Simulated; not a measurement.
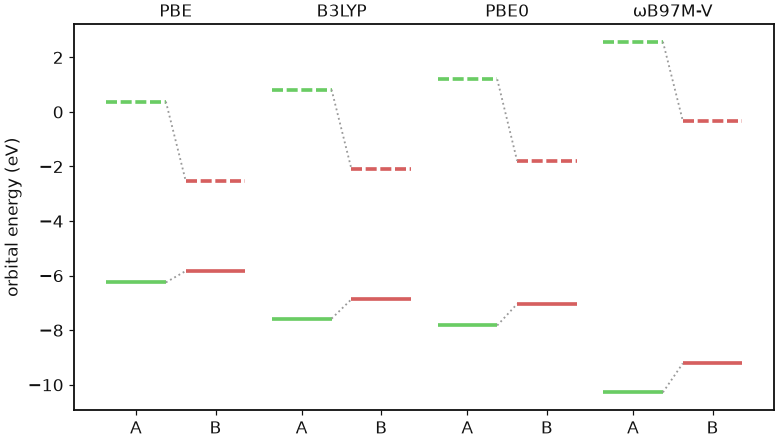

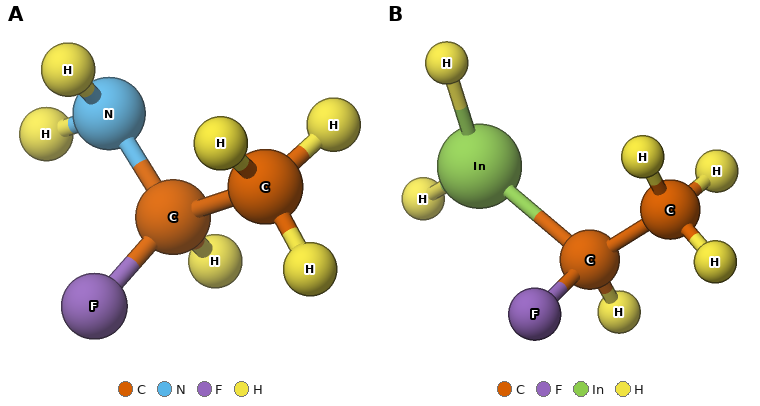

One change: A, C₂H₆FN (SMILES C[C@H](N)F), becomes B, C₂H₆FIn (SMILES C[C@@H](F)[InH2]). NH₂ on C is replaced by InH₂. HOMO (solid) and LUMO (dashed) computed in def2-TZVPP at PBE0-D4/def2-TZVP geometries, both minima by their frequencies, gas phase. Empty levels above zero depend strongly on the basis.

What does the change do to HOMO and LUMO?

PBE: the HOMO rises by 0.42 eV, the LUMO falls by 2.91 eV, and the separation goes from 6.63 to 3.29 eV. B3LYP: the HOMO rises by 0.71 eV, the LUMO falls by 2.91 eV, and the separation goes from 8.39 to 4.77 eV. PBE0: the HOMO rises by 0.79 eV, the LUMO falls by 2.99 eV, and the separation goes from 9.02 to 5.24 eV. ωB97M-V: the HOMO rises by 1.06 eV, the LUMO falls by 2.90 eV, and the separation goes from 12.85 to 8.89 eV.

Do the functionals agree on the effect?

They agree on the direction for both levels; the HOMO shift lies between 0.42 and 1.06 eV and the LUMO shift between −2.99 and −2.90 eV, while the separations themselves differ by up to 6.2 eV between functionals.

Known limits of this run: core potentials past krypton; spin-orbit coupling is left out, and with In it can shift these values.
